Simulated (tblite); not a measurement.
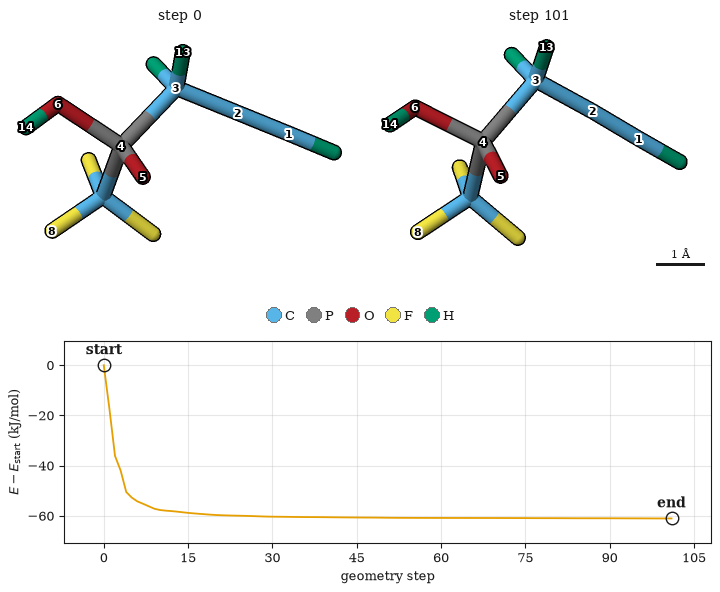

First and last geometry of a relaxation of C4H4F3O2P, with the history of the run. The picture is a stick view, seen at a tilt.

Method: tblite 0.8.0, GFN2-xTB geometry optimisation, gas phase. 

> Read the history and describe the run.

It converged. An H atom moves most after the best rigid fit: 0.38 Å. Largest moves by element: H 0.38 Å, F 0.30 Å, C 0.25 Å, O 0.16 Å, P 0.14 Å. Near-neighbour distances that change, for instance: C–P 1.757 → 1.894 Å, O–P 1.516 → 1.458 Å, C–P 1.799 → 1.829 Å, O–P 1.627 → 1.599 Å. Bond angles that change, for instance: C–C–P 115.4° → 107.5°, C–P–O 114.0° → 120.2°, O–P–C 106.7° → 100.8°. Among other motions, groups turn about O–P by about 25°. Over 101 geometry steps the energy falls by 61.0 kJ/mol. Cost: 0.67 s on 1 thread of Arm Neoverse V1 (shared host).
